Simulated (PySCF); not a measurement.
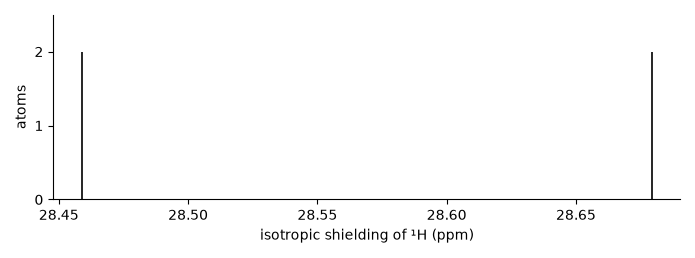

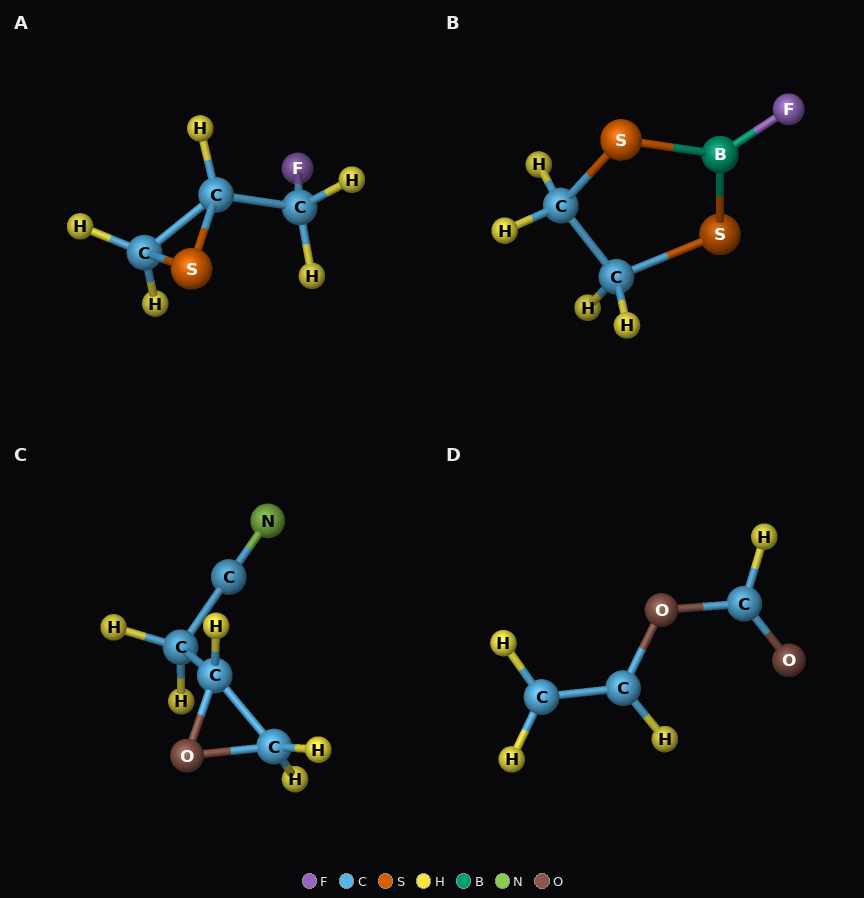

The sticks are computed shieldings of one of the molecules, for one fixed geometry (PBE0-D3(BJ)/def2-SVP) with near-equal lines merged to their mean. Low shielding means a high chemical shift. Method: GIAO WP04/pcSseg-2 NMR shielding, non-relativistic, gas phase (PySCF 2.14.0).

> Which molecule gives this pattern?

B, `FB1SCCS1`. Its 4 H atoms give lines at 28.46 (2 atoms), 28.68 (2 atoms) ppm.

Cost: 4 timed runs behind this (WP04/pcSseg-2 NMR shielding; inputs of 9 to 11 atoms) needed 24 to 34 s of wall time each, on one thread (processor not recorded).
